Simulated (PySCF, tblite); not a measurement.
# C3H7GeNO: a rotation path, then NMR shifts on frames

Aim: move C3H7GeNO (`CC[O][GeH2][C]#N`) away from its starting geometry and see how NMR shifts follow the geometry.

The runs use tblite 0.8.0 and PySCF 2.14.0, with density-fitted response routines of our own; the level of theory stands in each step. All values are computed, except where a source is named. Atoms are numbered from 0 throughout.

## 1. Starting geometry

13 atoms, charge 0, multiplicity 1; geometry from: GFN2-xTB.

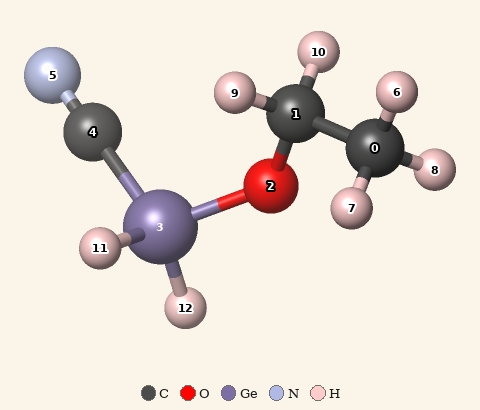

The starting geometry (carbon dark grey, oxygen red, germanium purple, nitrogen light blue, hydrogen pink), atoms numbered.

## 2. A band between two rotamers with GFN2-xTB

The job: settings as JSON, then the geometry in Å.

```
{"job": {"kind": "neb", "xc": "GFN2-xTB", "basis": "xTB", "atoms": [0, 1, 2, 3], "turn": 120}, "charge": 0, "multiplicity": 1}
C      2.191030    -0.262483     0.024443
C      0.867291     0.439985    -0.232433
O     -0.146111    -0.532451    -0.440612
Ge    -1.742227    -0.612150     0.226267
C     -2.843289     0.814490    -0.473714
N     -3.485495     1.670688    -0.879229
H      2.983847     0.472077     0.135945
H      2.127167    -0.860262     0.930761
H      2.426548    -0.920668    -0.807529
H      0.622571     1.094215     0.612546
H      0.936173     1.059074    -1.133686
H     -1.734675    -0.431010     1.726104
H     -2.207217    -1.931020    -0.290334
```

Level: GFN2-xTB climbing-image nudged elastic band, gas phase.

On the command line:

```console
$ OMP_NUM_THREADS=1 python probes_run.py task.json out
```

The driver reads the jobs from task.json and runs them one after another.

Output:

```text
image   E - E0 / eV
  0      -0.0000
  1      -0.0040
  2      -0.0063
  3      -0.0002
  4       0.0041
  5      -0.0115
  6      -0.0442
  7      -0.0641
  8      -0.0800
```

The final band, with the dihedral C0–C1–O2–Ge3:

```tsv
image	dihedral (°)	energy (eV)	energy (kcal/mol)
0	134	0.000	0.0
1	157	-0.004	-0.1
2	179	-0.006	-0.1
3	200	0.000	0.0
4	222	0.004	0.1
5	244	-0.012	-0.3
6	266	-0.044	-1.0
7	287	-0.064	-1.5
8	309	-0.080	-1.8
```

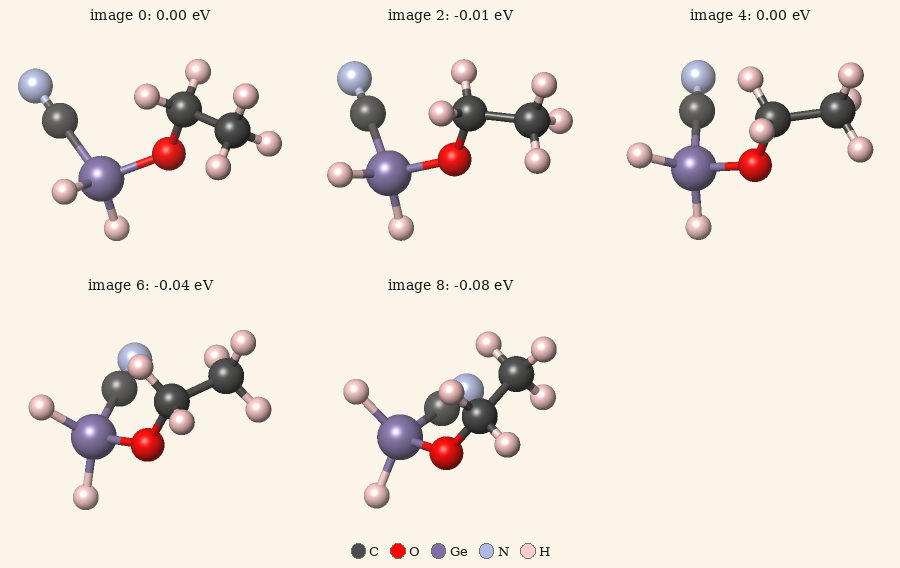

Images along the band.

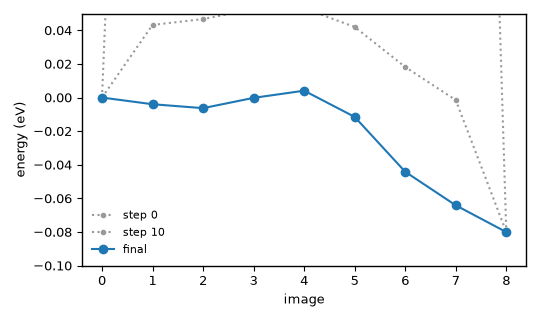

Energy along the band, early and final.

## 3. Shielding tensors: image 0, PBE0/pcSseg-1

The job: settings as JSON, then the geometry in Å.

```
{"job": {"kind": "nmr", "xc": "PBE0", "basis": "pcSseg-1", "pop": false}, "charge": 0, "multiplicity": 1}
C      2.191000    -0.262500     0.024400
C      0.867300     0.440000    -0.232400
O     -0.146100    -0.532500    -0.440600
Ge    -1.742200    -0.612200     0.226300
C     -2.843300     0.814500    -0.473700
N     -3.485500     1.670700    -0.879200
H      2.983800     0.472100     0.135900
H      2.127200    -0.860300     0.930800
H      2.426500    -0.920700    -0.807500
H      0.622600     1.094200     0.612500
H      0.936200     1.059100    -1.133700
H     -1.734700    -0.431000     1.726100
H     -2.207200    -1.931000    -0.290300
```

Level: GIAO PBE0/pcSseg-1 NMR shielding, non-relativistic, gas phase.

Output:

```text
coarse grid: 50560 points
cycle   1  E = -2324.5352238257  dE = -5.029e-02  |g| = 1.162e+00  |ddm| = 3.324e+00
cycle   2  E = -2324.1368387692  dE =  3.984e-01  |g| = 1.822e+00  |ddm| = 1.854e+00
cycle   3  E = -2324.6718087092  dE = -5.350e-01  |g| = 3.794e-01  |ddm| = 1.445e+00
cycle   4  E = -2324.6969698282  dE = -2.516e-02  |g| = 1.291e-01  |ddm| = 2.517e-01
cycle   5  E = -2324.6991083152  dE = -2.138e-03  |g| = 7.274e-02  |ddm| = 1.035e-01
cycle   6  E = -2324.7001432742  dE = -1.035e-03  |g| = 6.190e-03  |ddm| = 4.740e-02
cycle   7  E = -2324.7001485544  dE = -5.280e-06  |g| = 1.966e-03  |ddm| = 5.737e-03
final grid: 106472 points
cycle   8  E = -2324.7001669433  dE =  2.111e-07  |g| = 2.250e-03  |ddm| = 2.957e-03
cycle   9  E = -2324.7001663605  dE =  5.828e-07  |g| = 2.851e-03  |ddm| = 3.219e-03
cycle  10  E = -2324.7001679856  dE = -1.625e-06  |g| = 4.880e-04  |ddm| = 1.806e-03
cycle  11  E = -2324.7001680342  dE = -4.861e-08  |g| = 8.135e-05  |ddm| = 3.200e-04
cycle  12  E = -2324.7001680356  dE = -1.411e-09  |g| = 1.988e-05  |ddm| = 5.557e-05
cycle  13  E = -2324.7001680357  dE = -8.004e-11  |g| = 2.680e-06  |ddm| = 1.473e-05
converged SCF energy = -2324.7001680357

GIAO shielding tensors (ppm)
atom      isotropic    diamagn.    paramagn.     s11        s22        s33       span
  0 C      165.637     247.432     -81.794    146.735    164.408    185.770     39.035
  1 C      119.184     244.694    -125.510     86.442    102.584    168.524     82.083
  2 O      309.441     403.111     -93.669    275.054    304.843    348.428     73.374
  3 Ge    1430.096    2755.491   -1325.395   1274.987   1400.239   1615.062    340.075
  4 C       64.627     263.930    -199.302    -50.712    -45.959    290.553    341.265
  5 N      -91.823     337.614    -429.438   -295.306   -283.019    302.854    598.160
  6 H       30.722      28.462       2.260     26.749     27.557     37.860     11.110
  7 H       30.403      30.052       0.352     26.538     29.308     35.364      8.825
  8 H       30.134      29.310       0.824     26.481     28.376     35.546      9.066
  9 H       27.921      32.075      -4.154     22.314     28.737     32.711     10.398
 10 H       27.367      30.852      -3.485     21.951     27.495     32.654     10.703
 11 H       26.503      28.014      -1.512     19.864     22.294     37.350     17.487
 12 H       26.767      27.560      -0.794     19.749     22.125     38.426     18.677
```

Run time: 16 s. Hardware: 1 thread of Intel Xeon 6975P-C, shared host; peak memory 0.78 GiB.

The references, computed at this level on geometries of the same kind, shield at (ppm): 1H TMS 31.72, 13C TMS 186.9, 15N NH3 267.7, 17O H2O 336.1, 73Ge GeMe4 1331. Their shielding less the atom's gives the shift. The references are single molecules in the gas phase, so shifts against H2O, NH3, PH3, H3PO4 or CFCl3 are not on the usual liquid scales and can be off by tens of ppm. Each atom is listed at this fixed geometry, with no averaging over motion; a spectrum would average atoms that exchange fast.

```tsv
atoms	environment	σ (ppm)	δ (ppm)
C4	nitrile carbon	64.6	122.3
C1	sp3 CH2 bonded to O	119.2	67.7
C0	methyl carbon	165.6	21.3
H11	hydrogen on a germanium bonded to C, O	26.50	5.21
H12	hydrogen on a germanium bonded to C, O	26.77	4.95
H10	hydrogen on an sp3 CH2 bonded to O	27.37	4.35
H9	hydrogen on an sp3 CH2 bonded to O	27.92	3.80
H8	hydrogen on a methyl carbon	30.13	1.58
H7	hydrogen on a methyl carbon	30.40	1.31
H6	hydrogen on a methyl carbon	30.72	0.99
O2	oxygen bonded to C, Ge	309.4	26.6
Ge3	germanium bonded to C, O, 2 H	1430	-99
N5	nitrile nitrogen	-91.8	359.6
```

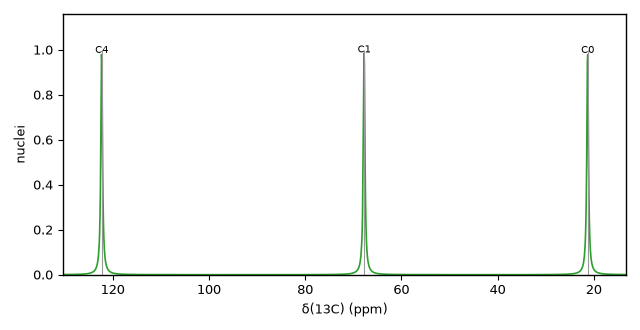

13C lines at the computed shifts, without couplings. Lines are broadened to a width of 0.40 ppm (Lorentzian).

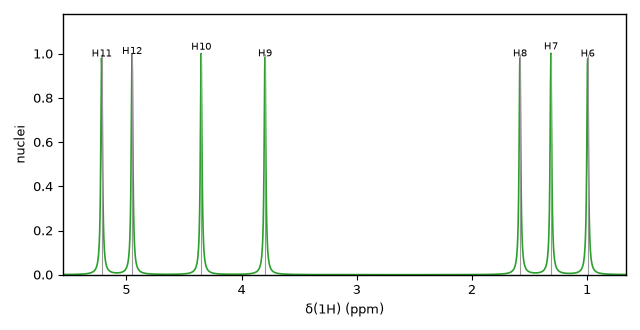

1H lines at the computed shifts, without couplings. Lines are broadened to a width of 0.02 ppm (Lorentzian).

Orbitals, density, ELF and potential are computed afterwards from the orbital file.

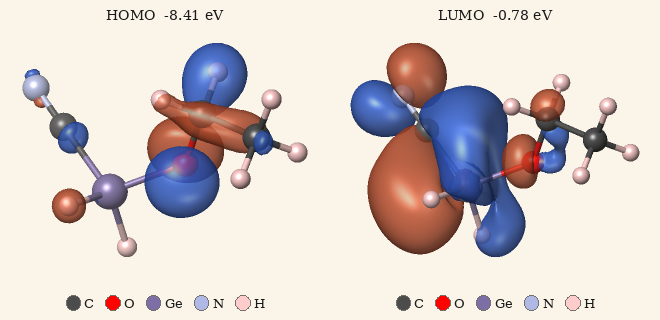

Frontier orbitals at PBE0/pcSseg-1; each surface holds 70 % of the orbital's density, blue and red mark the sign.

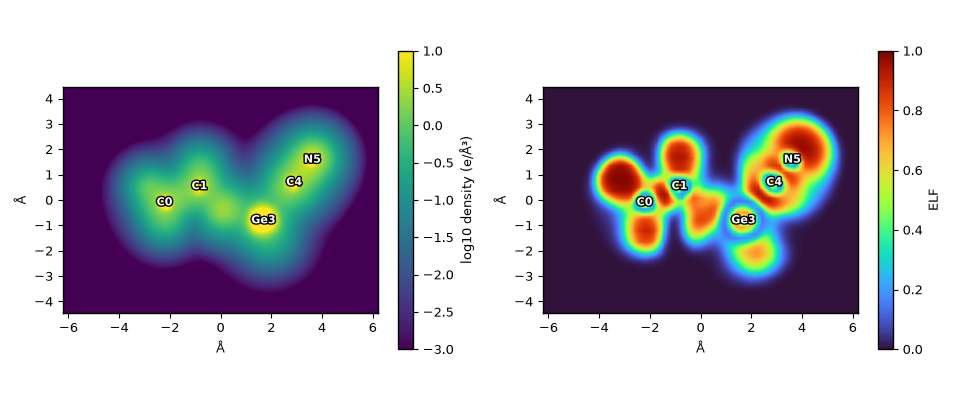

Density (left) and ELF (right) in a plane through or near 5 of the atoms.

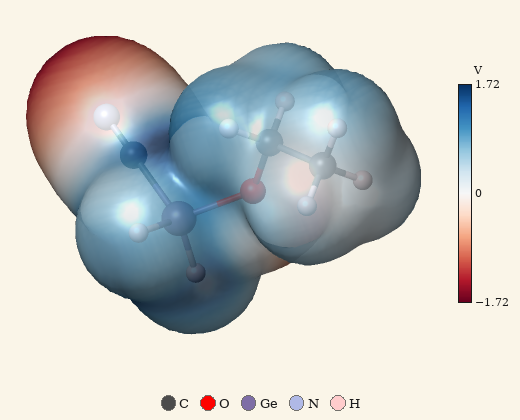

Electrostatic potential on the surface of density 0.002 e/bohr³; red is low, blue high. It runs from -1.67 V near N5 to 1.72 V near H12.

## 4. Shielding tensors: image 2, PBE0/pcSseg-1

The job: settings as JSON, then the geometry in Å.

```
{"job": {"kind": "nmr", "xc": "PBE0", "basis": "pcSseg-1", "pop": false}, "charge": 0, "multiplicity": 1}
C      2.218500    -0.221000    -0.226800
C      0.866800     0.356800     0.157800
O     -0.122800    -0.648600     0.002900
Ge    -1.822200    -0.541700     0.328900
C     -2.698000     0.725400    -0.838700
N     -3.238600     1.474900    -1.514000
H      2.981400     0.547100    -0.131900
H      2.465900    -1.056900     0.422100
H      2.193900    -0.577400    -1.252900
H      0.891200     0.702400     1.198400
H      0.630900     1.215400    -0.481500
H     -2.101600    -0.050300     1.728400
H     -2.269900    -1.925400     0.005800
```

Level: GIAO PBE0/pcSseg-1 NMR shielding, non-relativistic, gas phase.

Output:

```text
coarse grid: 50560 points
cycle   1  E = -2324.5363591180  dE = -5.023e-02  |g| = 1.162e+00  |ddm| = 3.324e+00
cycle   2  E = -2324.1342089364  dE =  4.022e-01  |g| = 1.826e+00  |ddm| = 1.865e+00
cycle   3  E = -2324.6726264429  dE = -5.384e-01  |g| = 3.797e-01  |ddm| = 1.454e+00
cycle   4  E = -2324.6978196347  dE = -2.519e-02  |g| = 1.294e-01  |ddm| = 2.523e-01
cycle   5  E = -2324.6999692578  dE = -2.150e-03  |g| = 7.265e-02  |ddm| = 1.038e-01
cycle   6  E = -2324.7010009105  dE = -1.032e-03  |g| = 6.216e-03  |ddm| = 4.775e-02
cycle   7  E = -2324.7010062924  dE = -5.382e-06  |g| = 1.944e-03  |ddm| = 5.711e-03
final grid: 106472 points
cycle   8  E = -2324.7010550640  dE =  2.096e-07  |g| = 2.251e-03  |ddm| = 3.105e-03
cycle   9  E = -2324.7010544680  dE =  5.960e-07  |g| = 2.866e-03  |ddm| = 3.184e-03
cycle  10  E = -2324.7010561069  dE = -1.639e-06  |g| = 4.751e-04  |ddm| = 1.808e-03
cycle  11  E = -2324.7010561528  dE = -4.597e-08  |g| = 7.976e-05  |ddm| = 3.178e-04
cycle  12  E = -2324.7010561542  dE = -1.330e-09  |g| = 2.005e-05  |ddm| = 5.428e-05
cycle  13  E = -2324.7010561542  dE = -8.322e-11  |g| = 2.929e-06  |ddm| = 1.526e-05
converged SCF energy = -2324.7010561542

GIAO shielding tensors (ppm)
atom      isotropic    diamagn.    paramagn.     s11        s22        s33       span
  0 C      166.157     247.094     -80.937    147.935    164.725    185.811     37.876
  1 C      119.511     245.254    -125.742     86.162    104.113    168.259     82.097
  2 O      305.309     403.120     -97.810    274.565    306.879    334.484     59.919
  3 Ge    1432.349    2754.857   -1322.508   1286.753   1389.244   1621.051    334.298
  4 C       65.069     263.792    -198.723    -49.763    -45.564    290.533    340.296
  5 N      -93.328     337.649    -430.977   -298.211   -284.799    303.026    601.237
  6 H       30.677      28.364       2.313     26.684     27.651     37.694     11.011
  7 H       30.189      29.314       0.875     26.429     28.502     35.636      9.208
  8 H       30.137      29.761       0.375     26.343     28.664     35.402      9.059
  9 H       27.809      31.237      -3.428     22.494     28.056     32.878     10.385
 10 H       27.585      32.159      -4.574     21.855     28.532     32.368     10.513
 11 H       26.509      27.553      -1.044     20.070     21.906     37.551     17.482
 12 H       26.786      27.508      -0.722     19.779     22.138     38.443     18.664
```

Run time: 12 s. Hardware: 1 thread of Intel Xeon 6975P-C, shared host; peak memory 0.86 GiB.

Key values: δ C4 121.9, C1 67.4, C0 20.8, O2 30.8, H11 5.21, H12 4.93 ppm.

[end of part 1 of 2]
